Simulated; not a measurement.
# RbGe2: a trial structure relaxed, part 2 of 2

Where does RbGe2 go from the start given, random cell with space group Pccm (No. 49)?

DFT PBE, scalar-relativistic, plane waves, PAW.

### 3 The relaxation

input.yaml reads:

```yaml
crystal:
  lattice:
    - [3.1942245667, 0.0, 0.0]
    - [0.0, 5.082102277, 0.0]
    - [0.0, 0.0, 6.1069293686]
  atoms:
    - { symbol: Rb, position: [0.5, 0.5, 0.0] }
    - { symbol: Ge, position: [0.0, 0.7525838288, 0.5] }
    - { symbol: Ge, position: [0.0, 0.2474161712, 0.5] }
basis:
  ecutwfc: 420
kpoints:
  mp_grid: { grid: [14, 10, 8] }
hamiltonian:
  xc: pbe
scf:
  occupations: { method: gaussian, width: 0.1 }
output:
  forces: true
  stress: true
  eigenvalues: true
relax:
  adjacent_minimum: "off"
  f_tol: 0.01
  max_steps: 80
  cell: { stress_tol: 0.05 }
```

Started as:

```
> dft run input.yaml --threads 1 --pin off --max-ram 2560MiB --backend cpu --events-out ev --progress --plain --runs-dir out
```

Output:

```text
Warning: RAYON_NUM_THREADS=1 ignored (pool sized by the plan → 1); use --threads N
Engine: dft, aarch64-unknown-linux-gnu
Pseudopotentials: kind: paw
Pseudopotential: Rb, paw, valence charge 9, recommended cutoff 420 eV (normal), Rb.paw
Pseudopotential: Ge, paw, valence charge 14, recommended cutoff 420 eV (normal), Ge.paw
Functional definition: PBE
  parameter kappa = 0.804
  parameter beta = 0.06672455060314922
  exchange = pbe_x(kappa = kappa, mu = beta*pi^2/3)
  correlation = pbe_c(beta = beta)
Crystal: 3 atoms, lattice volume = 99.136 Å³
Basis set: ecut = 420 eV, 1939 PW (Γ), exchange–correlation on 48×72×90 points (8 copies of the dense FFT grid, shifted against one another)
Bands: 23, of which v1, the nominal top of the filled ones, is band 19 counted from 1 (18 counted from 0)
Symmetry: 8 space group operations
Space group: Pmmm (ITA 47), of the structure as read, at distance tolerance 4.6e-5 Å
k-points: 240 of 1120
Non-local potential: Rb, projectors of the file, l = 0: 3, l = 1: 2, l = 2: 2
Non-local potential: Ge, projectors of the file, l = 0: 2, l = 1: 2, l = 2: 3, l = 3: 1
PAW form: soft (Blöchl's): semilocal exchange-correlation on the pseudo side does not see the compensation charge
PAW one-centre angular grid: Rb, 110 points (default); XC on 64 Gauss nodes
PAW one-centre angular grid: Ge, 590 points (default); XC on 64 Gauss nodes
Initial density: superposition of atomic densities (neutral atoms: chi_scale 0, normalization atom), corrected by the library's trained network
Initial wavefunctions: pseudopotential atomic-orbital guess
Functional: x = pbe(κ = 0.804, μ = 0.2195149727645171), c = pbe(β = 0.06672455060314922)
SCF iter   1: F=—  HF=-11856.487983 eV  |F-HF|=—  |Δ(HF+E_count)|=         —  Δρ=4.13e-3  dr2=2.69e-2  ethr=1.77e-3  ⟨swp⟩=6.4  Hψ=25906  notcnv=0
preconditioner: auto → LDOS  [metal: Δε(μ)=0.005 eV  Ē_g=10.192 eV  σ=0.100 eV  W_gap=0.03  n_scr=16 (ndim 8)  ℏωp=14.4 eV  f_vac=0.125  D(μ)=2.14/eV (n_scr^D=10)  β→1.0]
SCF iter   2: F=—  HF=-11856.479955 eV  |F-HF|=—  |Δ(HF+E_count)|=   8.03e-3  Δρ=1.32e-3  dr2=9.70e-4  ethr=7.27e-5  ⟨swp⟩=2.0  Hψ=9343  notcnv=0  defer=23
SCF iter   3: F=—  HF=-11856.481214 eV  |F-HF|=—  |Δ(HF+E_count)|=   1.26e-3  Δρ=3.75e-4  dr2=1.28e-4  ethr=2.62e-6  ⟨swp⟩=2.0  Hψ=9664  notcnv=0  defer=23
SCF iter   4: F=—  HF=-11856.481281 eV  |F-HF|=—  |Δ(HF+E_count)|=   6.78e-5  Δρ=2.52e-4  dr2=4.88e-5  ethr=3.46e-7  ⟨swp⟩=2.0  Hψ=9663  notcnv=0  defer=23
SCF iter   5: F=—  HF=-11856.481212 eV  |F-HF|=—  |Δ(HF+E_count)|=   6.92e-5  Δρ=6.27e-5  dr2=3.12e-6  ethr=1.32e-7  ⟨swp⟩=2.0  Hψ=9652  notcnv=0  defer=23
SCF iter   6: F=—  HF=-11856.481210 eV  |F-HF|=—  |Δ(HF+E_count)|=   1.88e-6  Δρ=1.15e-5  dr2=1.32e-7  ethr=8.43e-9  ⟨swp⟩=2.0  Hψ=9659  notcnv=0  defer=23
SCF iter   7: F=-11856.481210 eV  HF=-11856.481210 eV  |F-HF|=1.50e-9  |Δ(HF+E_count)|=   2.06e-8  Δρ=1.92e-6  dr2=3.20e-9  ethr=2.70e-10  ⟨swp⟩=6.7  Hψ=25295  notcnv=0
SCF 1 converged in 7 iterations: F = -11856.481210 eV  dr2 = 3.20e-9
relax step   1: F+E_penalty+E_count = -11856.48121032 eV  Δ(F+E_penalty+E_count) = +0.000e0 eV  max|allowed force component| = 2.355e-2 eV/Å  Δτ_max = 0.0000 Å  P = -0.063 GPa  Ω = 99.136 Å³  (7 SCF iters, dr2 threshold 1.00e-7 eV, accepted)
Crystal: 3 atoms, lattice volume = 99.503 Å³
Basis set: ecut = 420 eV, 1947 PW (Γ), exchange–correlation on 48×72×90 points (8 copies of the dense FFT grid, shifted against one another)
Initial density: handed on by an earlier stage of this run
Initial wavefunctions: those handed on with the density
iter 1 solved again at ethr=1.15e-6 eV; its pass at ethr=3.10e-3 eV (dr2=4.27e-4 eV) is discarded
SCF iter   1: F=—  HF=-11856.489478 eV  |F-HF|=—  |Δ(HF+E_count)|=         —  Δρ=4.11e-4  dr2=4.15e-4  ethr=1.15e-6  ⟨swp⟩=2.2  Hψ=34707  notcnv=0
preconditioner: auto → LDOS  [metal: Δε(μ)=0.015 eV  Ē_g=10.196 eV  σ=0.100 eV  W_gap=0.08  n_scr=16 (ndim 8)  ℏωp=14.4 eV  f_vac=0.126  D(μ)=1.66/eV (n_scr^D=8)  β→1.0]
SCF iter   2: F=—  HF=-11856.489366 eV  |F-HF|=—  |Δ(HF+E_count)|=   1.11e-4  Δρ=1.34e-4  dr2=2.21e-5  ethr=1.12e-6  ⟨swp⟩=2.0  Hψ=6589  notcnv=0
SCF iter   3: F=—  HF=-11856.489340 eV  |F-HF|=—  |Δ(HF+E_count)|=   2.63e-5  Δρ=5.93e-5  dr2=6.77e-6  ethr=5.99e-8  ⟨swp⟩=2.0  Hψ=9747  notcnv=0
SCF iter   4: F=-11856.489339 eV  HF=-11856.489339 eV  |F-HF|=1.43e-7  |Δ(HF+E_count)|=   1.41e-6  Δρ=1.24e-5  dr2=2.89e-7  ethr=8.11e-10  ⟨swp⟩=4.7  Hψ=30342  notcnv=0
SCF 2 converged in 4 iterations: F = -11856.489339 eV  dr2 = 2.89e-7
relax step   2: F+E_penalty+E_count = -11856.48933852 eV  Δ(F+E_penalty+E_count) = -8.128e-3 eV  max|allowed force component| = 2.661e-2 eV/Å  Δτ_max = 0.0026 Å  P = +0.064 GPa  Ω = 99.503 Å³  energy of the carried Pulay correction = -2.554e-5 eV  (4 SCF iters, dr2 threshold 3.00e-7 eV, accepted)
Crystal: 3 atoms, lattice volume = 102.556 Å³
Basis set: ecut = 420 eV, 2011 PW (Γ), exchange–correlation on 48×72×90 points (8 copies of the dense FFT grid, shifted against one another)
iter 1 solved again at ethr=4.94e-6 eV; its pass at ethr=3.10e-3 eV (dr2=1.83e-3 eV) is discarded
SCF iter   1: F=—  HF=-11856.492949 eV  |F-HF|=—  |Δ(HF+E_count)|=         —  Δρ=1.41e-3  dr2=2.43e-3  ethr=4.94e-6  ⟨swp⟩=2.7  Hψ=37666  notcnv=0
preconditioner: auto → LDOS  [metal: Δε(μ)=0.012 eV  Ē_g=10.128 eV  σ=0.100 eV  W_gap=0.07  n_scr=20 (ndim 8)  ℏωp=14.2 eV  f_vac=0.127  D(μ)=1.44/eV (n_scr^D=4)  β→1.0]
SCF iter   2: F=—  HF=-11856.492538 eV  |F-HF|=—  |Δ(HF+E_count)|=   4.11e-4  Δρ=4.02e-4  dr2=2.03e-4  ethr=4.94e-6  ⟨swp⟩=2.0  Hψ=9985  notcnv=0
SCF iter   3: F=—  HF=-11856.492513 eV  |F-HF|=—  |Δ(HF+E_count)|=   2.55e-5  Δρ=1.48e-4  dr2=3.31e-5  ethr=5.47e-7  ⟨swp⟩=2.0  Hψ=9985  notcnv=0
SCF iter   4: F=—  HF=-11856.492511 eV  |F-HF|=—  |Δ(HF+E_count)|=   1.26e-6  Δρ=4.21e-5  dr2=1.52e-6  ethr=8.94e-8  ⟨swp⟩=2.2  Hψ=9712  notcnv=0
SCF iter   5: F=-11856.492512 eV  HF=-11856.492512 eV  |F-HF|=9.60e-8  |Δ(HF+E_count)|=   6.13e-7  Δρ=1.13e-5  dr2=1.60e-7  ethr=8.11e-10  ⟨swp⟩=7.1  Hψ=27710  notcnv=0
SCF 3 converged in 5 iterations: F = -11856.492512 eV  dr2 = 1.60e-7
relax step   3: F+E_penalty+E_count = -11856.49251178 eV  Δ(F+E_penalty+E_count) = -3.173e-3 eV  max|allowed force component| = 1.062e-1 eV/Å  Δτ_max = 0.0128 Å  P = +0.168 GPa  Ω = 102.556 Å³  energy of the carried Pulay correction = -2.346e-4 eV  (5 SCF iters, dr2 threshold 3.00e-7 eV, accepted)
Crystal: 3 atoms, lattice volume = 101.655 Å³
Basis set: ecut = 420 eV, 2007 PW (Γ), exchange–correlation on 48×72×90 points (8 copies of the dense FFT grid, shifted against one another)
iter 1 solved again at ethr=1.10e-6 eV; its pass at ethr=3.10e-3 eV (dr2=4.05e-4 eV) is discarded
SCF iter   1: F=—  HF=-11856.496944 eV  |F-HF|=—  |Δ(HF+E_count)|=         —  Δρ=7.55e-4  dr2=4.19e-4  ethr=1.10e-6  ⟨swp⟩=2.9  Hψ=36741  notcnv=0
preconditioner: auto → LDOS  [metal: Δε(μ)=0.006 eV  Ē_g=10.150 eV  σ=0.100 eV  W_gap=0.03  n_scr=20 (ndim 8)  ℏωp=14.3 eV  f_vac=0.126  D(μ)=1.74/eV (n_scr^D=8)  β→1.0]
SCF iter   2: F=—  HF=-11856.496915 eV  |F-HF|=—  |Δ(HF+E_count)|=   2.92e-5  Δρ=1.79e-4  dr2=3.69e-5  ethr=1.10e-6  ⟨swp⟩=2.0  Hψ=9984  notcnv=0
SCF iter   3: F=—  HF=-11856.496907 eV  |F-HF|=—  |Δ(HF+E_count)|=   7.16e-6  Δρ=7.66e-5  dr2=6.09e-6  ethr=9.96e-8  ⟨swp⟩=2.0  Hψ=9901  notcnv=0
SCF iter   4: F=—  HF=-11856.496908 eV  |F-HF|=—  |Δ(HF+E_count)|=   1.86e-7  Δρ=2.46e-5  dr2=6.14e-7  ethr=1.65e-8  ⟨swp⟩=2.0  Hψ=9742  notcnv=0
SCF iter   5: F=-11856.496907 eV  HF=-11856.496908 eV  |F-HF|=6.51e-8  |Δ(HF+E_count)|=   1.10e-7  Δρ=1.04e-5  dr2=9.04e-8  ethr=8.11e-10  ⟨swp⟩=6.0  Hψ=25073  notcnv=0
SCF 4 converged in 5 iterations: F = -11856.496907 eV  dr2 = 9.04e-8
relax step   4: F+E_penalty+E_count = -11856.49690745 eV  Δ(F+E_penalty+E_count) = -4.396e-3 eV  max|allowed force component| = 4.502e-2 eV/Å  Δτ_max = 0.0112 Å  P = -0.004 GPa  Ω = 101.655 Å³  energy of the carried Pulay correction = -1.736e-4 eV  (5 SCF iters, dr2 threshold 3.00e-7 eV, accepted)
Crystal: 3 atoms, lattice volume = 101.716 Å³
iter 1 solved again at ethr=1.03e-7 eV; its pass at ethr=3.10e-3 eV (dr2=3.82e-5 eV) is discarded
SCF iter   1: F=—  HF=-11856.497204 eV  |F-HF|=—  |Δ(HF+E_count)|=         —  Δρ=1.88e-4  dr2=2.70e-5  ethr=1.03e-7  ⟨swp⟩=3.0  Hψ=31768  notcnv=0
preconditioner: auto → LDOS  [metal: Δε(μ)=0.005 eV  Ē_g=10.139 eV  σ=0.100 eV  W_gap=0.03  n_scr=20 (ndim 8)  ℏωp=14.3 eV  f_vac=0.126  D(μ)=1.71/eV (n_scr^D=8)  β→1.0]
SCF iter   2: F=—  HF=-11856.497191 eV  |F-HF|=—  |Δ(HF+E_count)|=   1.21e-5  Δρ=4.00e-5  dr2=8.76e-7  ethr=7.31e-8  ⟨swp⟩=2.0  Hψ=6950  notcnv=0
SCF iter   3: F=—  HF=-11856.497192 eV  |F-HF|=—  |Δ(HF+E_count)|=   9.51e-7  Δρ=1.40e-5  dr2=3.63e-7  ethr=3.42e-10  ⟨swp⟩=7.0  Hψ=27553  notcnv=0
SCF iter   4: F=-11856.497192 eV  HF=-11856.497192 eV  |F-HF|=9.41e-9  |Δ(HF+E_count)|=   1.32e-7  Δρ=4.46e-6  dr2=1.26e-8  ethr=3.42e-10  ⟨swp⟩=3.0  Hψ=25124  notcnv=0
SCF 5 converged in 4 iterations: F = -11856.497192 eV  dr2 = 1.26e-8
relax step   5: F+E_penalty+E_count = -11856.49719226 eV  Δ(F+E_penalty+E_count) = -2.848e-4 eV  max|allowed force component| = 5.376e-3 eV/Å  Δτ_max = 0.0036 Å  P = +0.000 GPa  Ω = 101.716 Å³  energy of the carried Pulay correction = -1.777e-4 eV  (4 SCF iters, dr2 threshold 1.27e-7 eV, accepted)
Crystal: 3 atoms, lattice volume = 101.807 Å³
iter 1 solved again at ethr=6.61e-8 eV; its pass at ethr=3.10e-3 eV (dr2=2.44e-5 eV) is discarded
SCF iter   1: F=—  HF=-11856.497292 eV  |F-HF|=—  |Δ(HF+E_count)|=         —  Δρ=7.24e-5  dr2=6.12e-6  ethr=6.61e-8  ⟨swp⟩=3.0  Hψ=32001  notcnv=0
preconditioner: auto → LDOS  [metal: Δε(μ)=0.005 eV  Ē_g=10.133 eV  σ=0.100 eV  W_gap=0.03  n_scr=20 (ndim 8)  ℏωp=14.3 eV  f_vac=0.126  D(μ)=1.69/eV (n_scr^D=8)  β→1.0]
SCF iter   2: F=—  HF=-11856.497283 eV  |F-HF|=—  |Δ(HF+E_count)|=   8.20e-6  Δρ=1.91e-5  dr2=3.31e-7  ethr=1.65e-8  ⟨swp⟩=2.0  Hψ=9981  notcnv=0
SCF iter   3: F=—  HF=-11856.497283 eV  |F-HF|=—  |Δ(HF+E_count)|=   3.60e-8  Δρ=6.66e-6  dr2=3.94e-8  ethr=8.94e-10  ⟨swp⟩=2.0  Hψ=9977  notcnv=0
SCF iter   4: F=—  HF=-11856.497283 eV  |F-HF|=—  |Δ(HF+E_count)|=   4.04e-9  Δρ=3.89e-6  dr2=1.11e-8  ethr=2.51e-11  ⟨swp⟩=6.1  Hψ=24987  notcnv=0
SCF iter   5: F=-11856.497283 eV  HF=-11856.497283 eV  |F-HF|=2.83e-9  |Δ(HF+E_count)|=   8.53e-9  Δρ=1.47e-6  dr2=1.87e-9  ethr=2.51e-11  ⟨swp⟩=4.0  Hψ=19191  notcnv=0
SCF 6 converged in 5 iterations: F = -11856.497283 eV  dr2 = 1.87e-9
relax step   6: F+E_penalty+E_count = -11856.49728340 eV  Δ(F+E_penalty+E_count) = -9.113e-5 eV  max|allowed force component| = 5.792e-5 eV/Å  Δτ_max = 0.0005 Å  P = +0.001 GPa  Ω = 101.807 Å³  energy of the carried Pulay correction = -1.839e-4 eV  (5 SCF iters, dr2 threshold 9.30e-9 eV, accepted)
Crystal: 3 atoms, lattice volume = 101.972 Å³
iter 1 solved again at ethr=5.27e-8 eV; its pass at ethr=3.10e-3 eV (dr2=1.95e-5 eV) is discarded
SCF iter   1: F=—  HF=-11856.497328 eV  |F-HF|=—  |Δ(HF+E_count)|=         —  Δρ=7.11e-5  dr2=6.44e-6  ethr=5.27e-8  ⟨swp⟩=3.0  Hψ=31947  notcnv=0
preconditioner: auto → LDOS  [metal: Δε(μ)=0.005 eV  Ē_g=10.129 eV  σ=0.100 eV  W_gap=0.03  n_scr=20 (ndim 8)  ℏωp=14.2 eV  f_vac=0.126  D(μ)=1.63/eV (n_scr^D=8)  β→1.0]
SCF iter   2: F=—  HF=-11856.497321 eV  |F-HF|=—  |Δ(HF+E_count)|=   7.49e-6  Δρ=2.15e-5  dr2=4.75e-7  ethr=1.74e-8  ⟨swp⟩=2.0  Hψ=9980  notcnv=0
SCF iter   3: F=—  HF=-11856.497321 eV  |F-HF|=—  |Δ(HF+E_count)|=   2.53e-8  Δρ=7.44e-6  dr2=7.93e-8  ethr=1.28e-9  ⟨swp⟩=2.0  Hψ=9985  notcnv=0
SCF iter   4: F=-11856.497321 eV  HF=-11856.497321 eV  |F-HF|=3.86e-9  |Δ(HF+E_count)|=   2.85e-9  Δρ=3.04e-6  dr2=7.29e-9  ethr=2.01e-11  ⟨swp⟩=3.6  Hψ=25060  notcnv=0
the search or the solves at the SCF's close seem to have found levels that the self-consistency loop had missed (the run counts 1). By its estimate they hold under 1e-12 electrons; where the run keeps them, the occupations were computed again with them
SCF 7 converged in 4 iterations: F = -11856.497321 eV  dr2 = 7.29e-9
relax step   7: F+E_penalty+E_count = -11856.49732058 eV  Δ(F+E_penalty+E_count) = -3.718e-5 eV  max|allowed force component| = 5.827e-4 eV/Å  Δτ_max = 0.0002 Å  P = +0.003 GPa  Ω = 101.972 Å³  energy of the carried Pulay correction = -1.951e-4 eV  (4 SCF iters, dr2 threshold 7.44e-9 eV, accepted)
Initial wavefunctions: pseudopotential atomic-orbital guess (no wavefunctions were taken with the density)
iter 1 solved again at ethr=4.19e-7 eV; its pass at ethr=3.10e-3 eV (dr2=1.55e-4 eV) is discarded
SCF iter   1: F=—  HF=-11856.475462 eV  |F-HF|=—  |Δ(HF+E_count)|=         —  Δρ=9.21e-4  dr2=7.72e-5  ethr=4.19e-7  ⟨swp⟩=3.0  Hψ=40212  notcnv=0
preconditioner: auto → LDOS  [metal: Δε(μ)=0.005 eV  Ē_g=10.138 eV  σ=0.100 eV  W_gap=0.03  n_scr=20 (ndim 8)  ℏωp=14.2 eV  f_vac=0.125  D(μ)=1.62/eV (n_scr^D=8)  β→1.0]
SCF iter   2: F=—  HF=-11856.497650 eV  |F-HF|=—  |Δ(HF+E_count)|=   2.22e-2  Δρ=9.49e-5  dr2=4.57e-5  ethr=2.09e-7  ⟨swp⟩=2.2  Hψ=7830  notcnv=0
SCF iter   3: F=—  HF=-11856.497524 eV  |F-HF|=—  |Δ(HF+E_count)|=   1.26e-4  Δρ=7.67e-5  dr2=9.20e-6  ethr=1.23e-7  ⟨swp⟩=2.0  Hψ=6327  notcnv=0
SCF iter   4: F=—  HF=-11856.497636 eV  |F-HF|=—  |Δ(HF+E_count)|=   1.12e-4  Δρ=2.81e-5  dr2=1.60e-6  ethr=2.49e-8  ⟨swp⟩=3.0  Hψ=9761  notcnv=0
SCF iter   5: F=—  HF=-11856.497641 eV  |F-HF|=—  |Δ(HF+E_count)|=   5.17e-6  Δρ=6.87e-6  dr2=2.74e-8  ethr=4.33e-9  ⟨swp⟩=2.0  Hψ=9746  notcnv=0
SCF iter   6: F=—  HF=-11856.497642 eV  |F-HF|=—  |Δ(HF+E_count)|=   4.69e-7  Δρ=1.80e-6  dr2=3.54e-9  ethr=7.41e-11  ⟨swp⟩=2.0  Hψ=9759  notcnv=0
SCF iter   7: F=—  HF=-11856.497642 eV  |F-HF|=—  |Δ(HF+E_count)|=   1.07e-8  Δρ=4.15e-7  dr2=3.34e-10  ethr=9.55e-12  ⟨swp⟩=2.0  Hψ=9719  notcnv=0
SCF iter   8: F=—  HF=-11856.497642 eV  |F-HF|=—  |Δ(HF+E_count)|=  2.29e-10  Δρ=1.53e-7  dr2=5.59e-11  ethr=1.00e-12  ⟨swp⟩=2.0  Hψ=6338  notcnv=0
SCF iter   9: F=-11856.497642 eV  HF=-11856.497642 eV  |F-HF|=0.00e0  |Δ(HF+E_count)|=  1.46e-11  Δρ=1.91e-8  dr2=8.96e-13  ethr=1.00e-12  ⟨swp⟩=6.1  Hψ=26376  notcnv=0
the search or the solves at the SCF's close seem to have found levels that the self-consistency loop had missed (the run counts 2). By its estimate they hold under 1e-12 electrons; where the run keeps them, the occupations were computed again with them
SCF 8 converged in 9 iterations: F = -11856.497642 eV  dr2 = 8.96e-13
relax step   8: F+E_penalty+E_count = -11856.49764196 eV  Δ(F+E_penalty+E_count) = -3.214e-4 eV  max|allowed force component| = 5.599e-4 eV/Å  Δτ_max = 0.0000 Å  P = +0.008 GPa  Ω = 101.972 Å³  stress off target by 2.89e-2 GPa  SCF on the basis re-selected at this cell (its energy is not comparable with the rows above)  (9 SCF iters)
basis re-selected at this cell: Δ(F+E_penalty+E_count) = -3.214e-4 eV, ΔP = +0.005 GPa vs the last step (what re-selecting the basis moved, of the pressure what is left beyond the Pulay correction that the steps carried, after the strain that the cell walked since its last selection, with what the two solves' SCF thresholds leave and, on support functions, any second-order correction that the steps lacked; it is no measure of the basis error at this ecutwfc). This SCF's stress stands 2.89e-2 GPa from its target on what of the cell is left free (relax.cell.stress_tol is 5.00e-2 GPa) and its largest allowed force component is 5.60e-4 eV/Å (relax.f_tol is 1.00e-2 eV/Å): within both
SCF converged after 9 iterations
Free energy (F): -11856.497642 eV
Harris-Foulkes:  -11856.497642 eV  (|F-HF|=0.00e0)
Internal energy: -11856.489490 eV  (E = F + TS)
E sigma→0 (E₀):  -11856.493566 eV
Entropy (-TS):   -0.008152 eV (-2.717 meV/atom)
Fermi energy:    5.607564 eV
--- Per-component energies (eV) ---
  E_band       = -449.120462
  E_kinetic    = 412.037350
  E_local      = -6502.018529  (includes V_loc(G=0)·N_el)
  E_nonlocal   = 1004.491779
  E_hartree    = 2776.272869
  E_xc         = -280.377707
  E_vxc        = -264.066545  (∫ρ·V_xc dr)
  E_paw        = -6651.836135  (= ΣΔE_a)
  E_vpaw       = -652.110839  (= ΣTr[D̂ρ^β])
  E_aug_tail   = 0.000602  (compensation charges beyond the density's cutoff)
  E_ewald      = -2615.059720
  E_smearing   = -0.008152  (= −TS)
  E_closure    = -0.000000  (closes the sum)
  Σ components = -11856.497642   (vs F -11856.497642, Δ=0.00e0)
--- Forces (eV/Å), atoms counted from 1 ---
  atom   1  Rb     0.00000000    -0.00000000     0.00000000
  atom   2  Ge     0.00000000     0.00055987    -0.00000000
  atom   3  Ge     0.00000000    -0.00055987     0.00000000
  max |Σ_I F_I| component: 1.08e-19 eV/Å
--- Stress (GPa, compression-positive) ---
        0.011396      -0.000000       0.000000
       -0.000000      -0.015988       0.000000
        0.000000       0.000000       0.028938
  P = ⅓ Tr σ = 0.0081 GPa (0.081 kbar)
--- Band table (eV; the first three rows and the last of 240) ---
  k-point 0: bands = ["-22.5352", "-19.0372", "-18.8843", "-18.8483", "-18.8080", "-18.7966", "-18.7949", "-18.7771", "-18.7335", "-18.6916", "-18.6220", "-6.6547", "-6.5928", "-5.9659", "-4.8849", "0.6710", "1.8130", "3.5574", "6.2430", "7.0958", "8.1300", "9.0445", "11.2330"]
  k-point 1: bands = ["-22.5351", "-19.0372", "-18.8843", "-18.8482", "-18.8080", "-18.7966", "-18.7949", "-18.7771", "-18.7335", "-18.6916", "-18.6220", "-6.6541", "-6.6212", "-5.9658", "-4.8354", "0.6595", "1.8258", "3.3691", "6.5199", "7.1690", "8.1160", "8.9680", "10.7258"]
  k-point 2: bands = ["-22.5350", "-19.0372", "-18.8843", "-18.8482", "-18.8081", "-18.7966", "-18.7949", "-18.7771", "-18.7335", "-18.6916", "-18.6220", "-6.6846", "-6.6526", "-5.9655", "-4.7199", "0.6320", "1.8591", "2.9974", "7.1190", "7.3584", "8.0829", "8.7856", "10.5239"]
  k-point 239: bands = ["-22.3544", "-18.8347", "-18.8228", "-18.8218", "-18.8168", "-18.7957", "-18.7950", "-18.7733", "-18.7718", "-18.7714", "-18.7674", "-7.4809", "-6.4730", "-6.3312", "-2.0844", "-1.9916", "3.5556", "3.7229", "5.4201", "6.1132", "9.5838", "9.6733", "10.0397"]
--- Relaxed structure (7 steps of the walk, 7 accepted, 1 SCFs on fresh bases) ---
  F+E_penalty+E_count = -11856.49764196 eV   max|allowed force component| = 5.599e-4 eV/Å   (the final SCF, on the basis selected at the relaxed cell)
  cell:  # Å, volume = 101.9725 Å³
    - [3.3472943138219775, -4.2534891398177524e-33, -4.2534891398177524e-33]
    - [-6.767422387272872e-33, 4.982964056633259, -5.192268863502608e-18]
    - [-8.132101298629144e-33, -6.239311506125257e-18, 6.113661780127745]
  atoms:
    - { symbol: Rb, position: [0.5000000000000001, 0.5, -4.81482486096809e-35] }
    - { symbol: Ge, position: [5.652574780389929e-36, 0.7510895836801393, 0.5] }
    - { symbol: Ge, position: [-9.420957967316377e-36, 0.24891041631986052, 0.5] }
```

It took 4.1 min on 1 thread of Arm Neoverse V1, shared host; peak memory 0.69 GiB.

Relaxation path:

```csv
step,E - E(step 1) (eV/cell),largest force component (eV/Å),pressure (GPa),volume (Å³)
1,0.0000,0.0236,-0.06,99.14
2,-0.0081,0.0266,0.06,99.50
3,-0.0113,0.1062,0.17,102.56
4,-0.0157,0.0450,0.00,101.66
5,-0.0160,0.0054,0.00,101.72
6,-0.0161,0.0001,0.00,101.81
7,-0.0161,0.0006,0.00,101.97
8,-0.0164,0.0006,0.01,101.97
```

Step 1 is the start. Step 8 repeats the geometry before it on a plane-wave basis chosen anew for that cell, so its energy need not be comparable with the rows above.

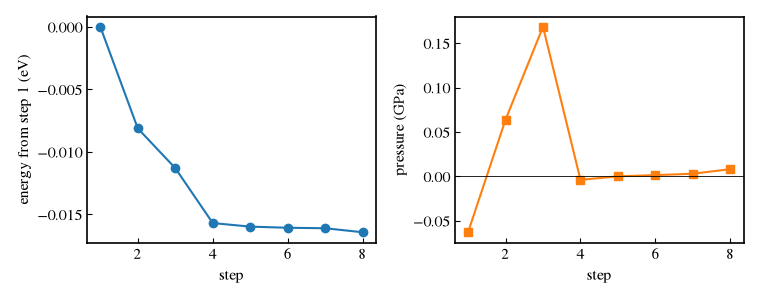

Energy and pressure along the relaxation.

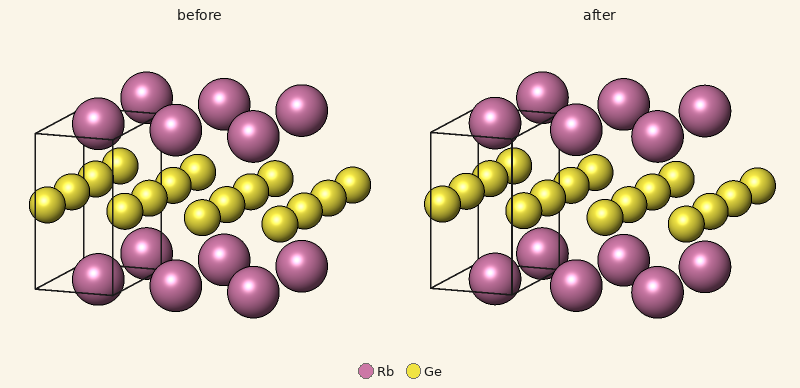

Before and after, at one scale.

|  | before | after | change |
| --- | --- | --- | --- |
| a (Å) | 3.194 | 3.347 | +4.8 % |
| b (Å) | 5.082 | 4.983 | -2.0 % |
| c (Å) | 6.107 | 6.114 | +0.1 % |
| volume (Å³/atom) | 33.05 | 33.99 | +2.9 % |
| shortest distance (Å) | 2.515 | 2.481 | -1.4 % |
| space group (0.01 Å) | Pmmm | Pmmm | same |

Forces and stress were held to the start's 8 operations: a distortion of lower symmetry was not tested.

### 4 Results

What follows sums up all 2 parts. Changes of volume or cell count from the first structure of part 1.

Formation energies count from the elements, computed with the same settings in runs not shown here.

```
                          quantity                                                                      value
                              cell  a = 3.347 Å, b = 4.983 Å, c = 6.114 Å, α = 90.00°, β = 90.00°, γ = 90.00°
                       space group                                                              Pmmm (No. 47)
                            volume                                                              33.99 Å³/atom
                   gap on the mesh                                                               none (metal)
formation energy from the elements                                                             +0.273 eV/atom
```

In words: The structure ended in another space group than at the start: Pccm to Pmmm. The formation energy of +0.27 eV/atom is positive, so the elements lie lower than this structure; another structure of the compound can lie lower.
